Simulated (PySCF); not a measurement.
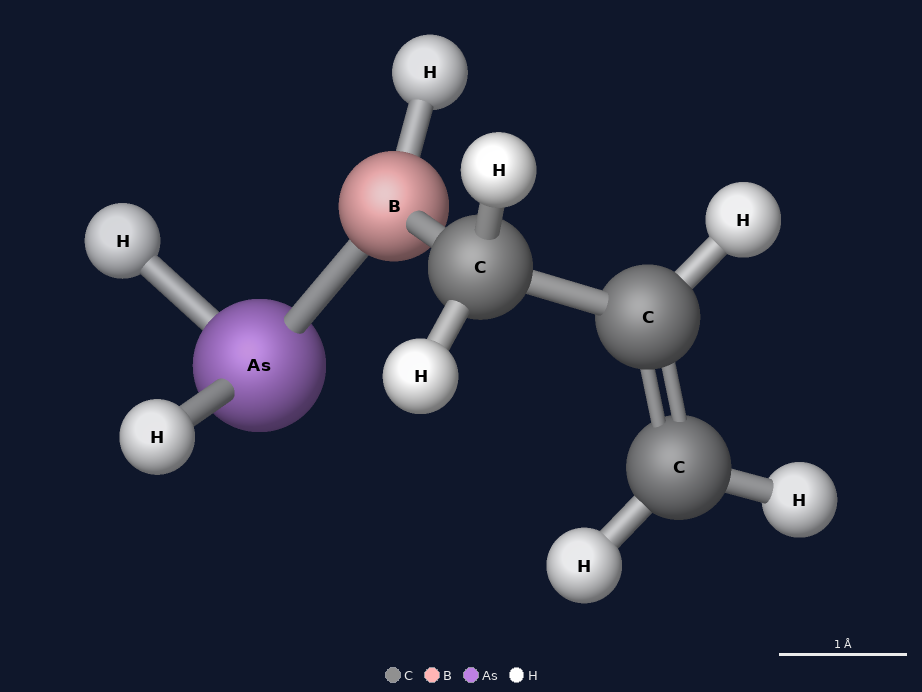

Rendered structure (ball-and-stick style). Double and triple bonds are drawn as two and three sticks.

Computed geometry: GFN2-xTB optimisation. No frequency run is at hand to confirm it as a minimum.

What does the picture show?

Formula C3H8AsB. SMILES: `C=CCB[AsH2]`. It has no ring. Among its groups: alkene, B–H bond. The point group is C1. Coordination: 2 C trigonal planar; 1 C tetrahedral; 1 B trigonal planar; 1 As trigonal pyramidal.

More results for the same structure follow; atom numbers are the same in all pictures, views and colours differ.

### Geometry

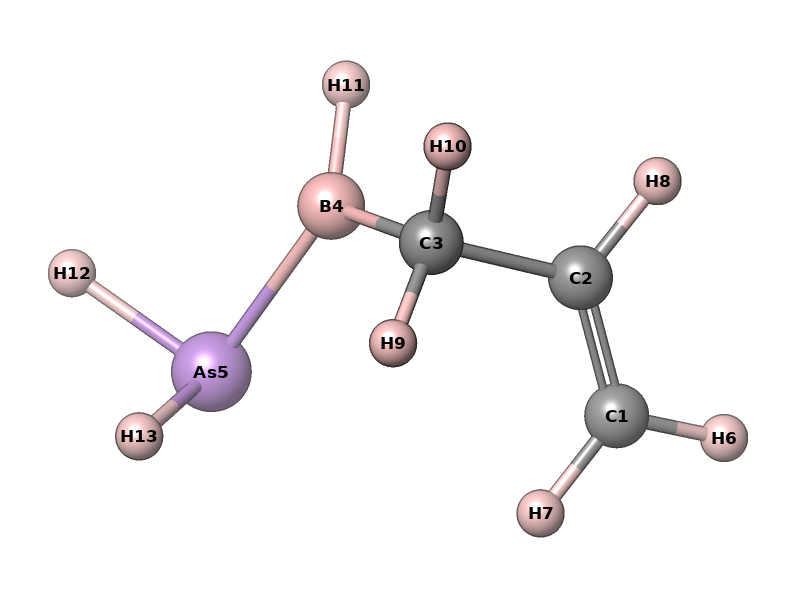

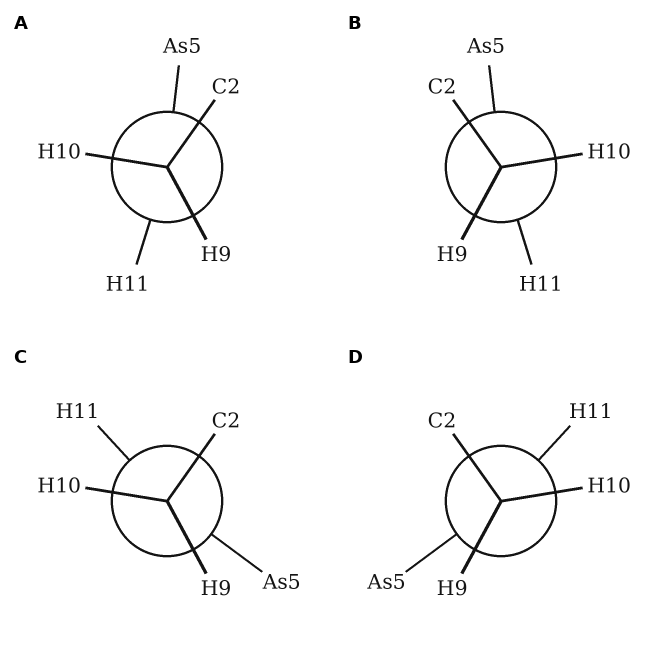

Distant atoms are faded towards the background colour. Bonds that would overlap in a projection are set slightly apart. No frequency run is at hand to confirm it as a minimum.

Which Newman projection shows the view along C3–B4, with C3 in front?

Answer. C. The torsion angle C2–C3–B4–As5 is 91°, about perpendicular.

### Quadrupole coupling

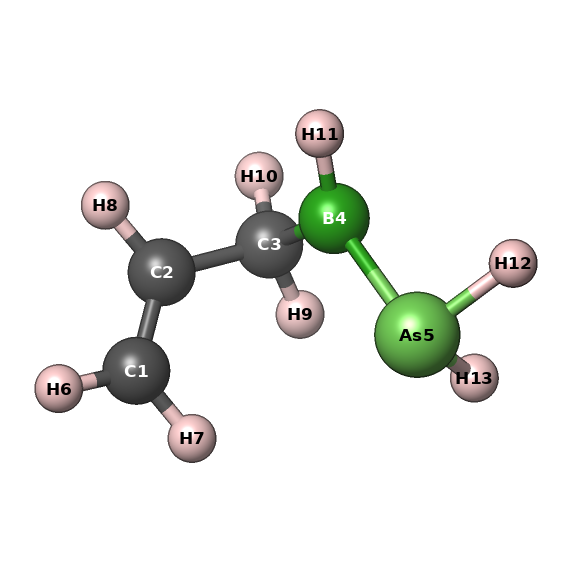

No frequency run is at hand to confirm it as a minimum. Electric field gradients from the ground-state density, B3LYP/pcJ-1 (pcSseg-1 on As) (PySCF 2.14.0), non-relativistic apart from any core potentials.

Give the largest field-gradient component, the quadrupole coupling constant and the asymmetry for 11B at B4 (Q = 40.59 mb), 75As at As5 (Q = 314 mb), 2H at H6 (Q = 2.86 mb), 2H at H7 (Q = 2.86 mb), 2H at H8 (Q = 2.86 mb), 2H at H9 (Q = 2.86 mb).

| atom | V_zz (a.u.) | e²qQ/h (MHz) | η |
| --- | --- | --- | --- |
| B4 | 0.539 | 5.14 | 0.20 |
| As5 | −2.346 | −173.1 | 0.53 |
| H6 | 0.326 | 0.219 | 0.06 |
| H7 | 0.316 | 0.213 | 0.06 |
| H8 | 0.311 | 0.209 | 0.06 |
| H9 | 0.296 | 0.199 | 0.05 |

### NMR shielding

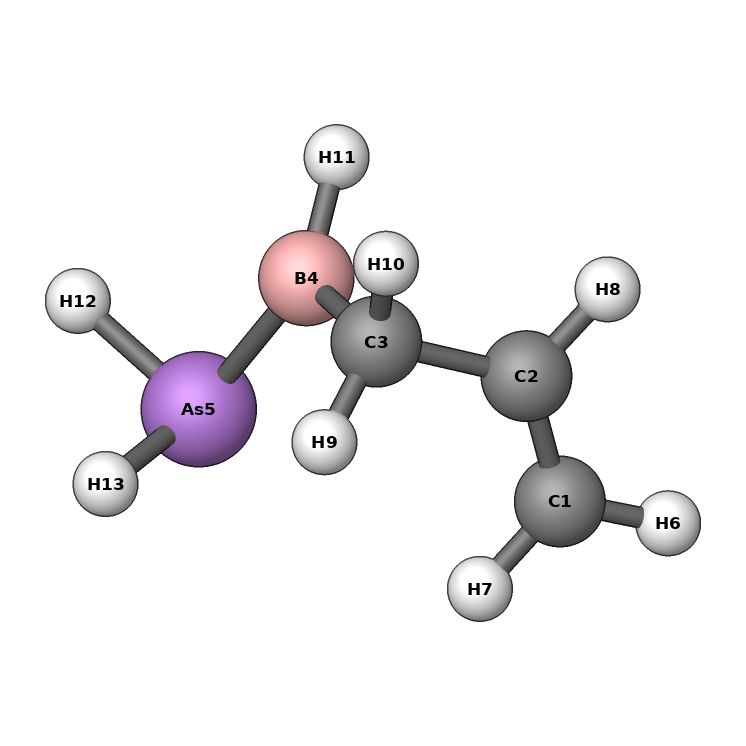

No frequency run is at hand to confirm it as a minimum. Level of theory: GIAO PBE0/pcSseg-1 NMR shielding, non-relativistic, gas phase (PySCF 2.14.0). Principal shieldings σ11 ≤ σ22 ≤ σ33, span Ω = σ33 − σ11, skew κ = 3(σiso − σ22)/Ω.

Give the shielding tensors of the B atoms.

```tsv
atom	σ11	σ22	σ33	σiso	Ω	κ
B4	−86.8	−1.6	128.7	13.5	215.5	0.21
```

Shieldings and span in ppm.

### Spin–spin coupling

No frequency run is at hand to confirm it as a minimum. Properties computed with B3LYP/pcJ-1 (pcSseg-1 on As) indirect spin-spin coupling, non-relativistic, gas phase (PySCF 2.14.0). Isotopes: 11B, 13C, 1H.

Give the spin–spin coupling constants of these pairs, with the number of bonds between them: C3/B4, B4/H11, C2/B4, B4/H10, B4/H9, B4/H13, B4/H12, C1/B4, B4/H8.

| pair | bonds apart | J (Hz) |
| --- | --- | --- |
| C3, B4 | 1 | 44.8 |
| B4, H11 | 1 | 142.7 |
| C2, B4 | 2 | −4.7 |
| B4, H10 | 2 | −3.9 |
| B4, H9 | 2 | −7.4 |
| B4, H13 | 2 | −4.8 |
| B4, H12 | 2 | −2.9 |
| C1, B4 | 3 | 3.0 |
| B4, H8 | 3 | 1.6 |

### Dipole moment

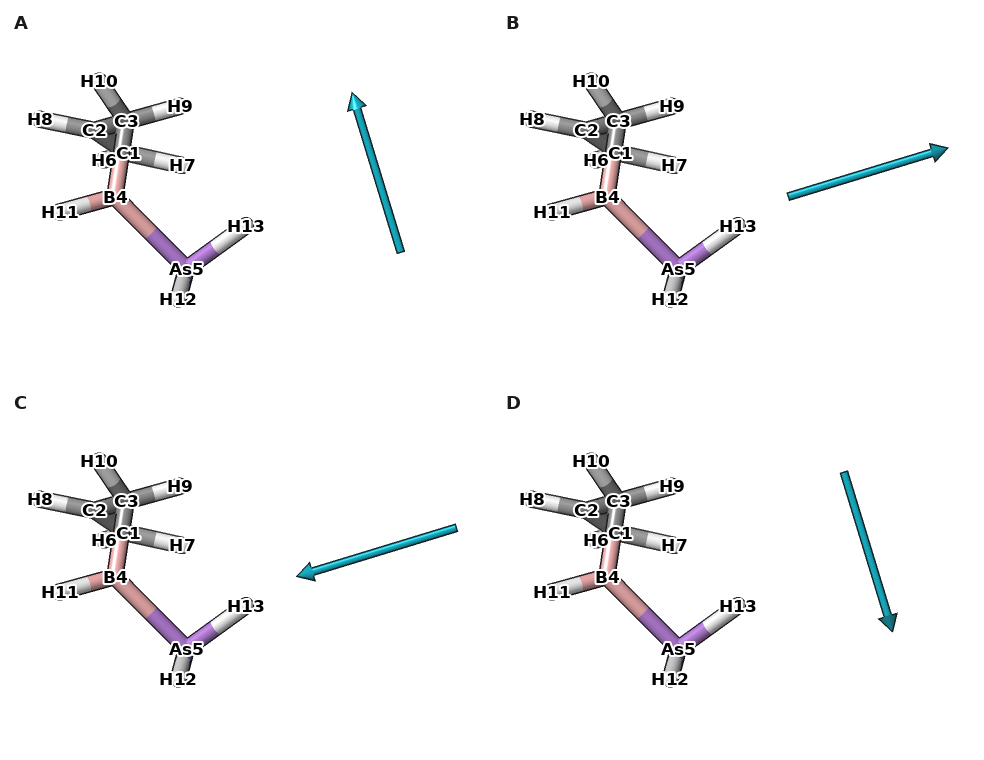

The same molecule four times, each with an arrow. No frequency run is at hand to confirm it as a minimum. Properties computed with PBE0/pcSseg-1, gas phase (PySCF 2.14.0).

Which arrow points along the dipole moment, from the negative to the positive end?

Answer. A. The dipole moment is 1.08 D; it points from the side of H12 to the side of H10 (the outermost atoms at the two ends).

The geometry is semi-empirical. Around As, B such bond lengths and angles can be off by a tenth of an ångström or more and by several degrees, and values that hang on the shape move with them.

Run times: of two timed runs behind this (inputs of 13 atoms), the shorter needed 15 s of wall time and the longer 44 s, on one thread (processor not recorded). For example: PBE0/pcSseg-1 NMR shielding, 15 s.
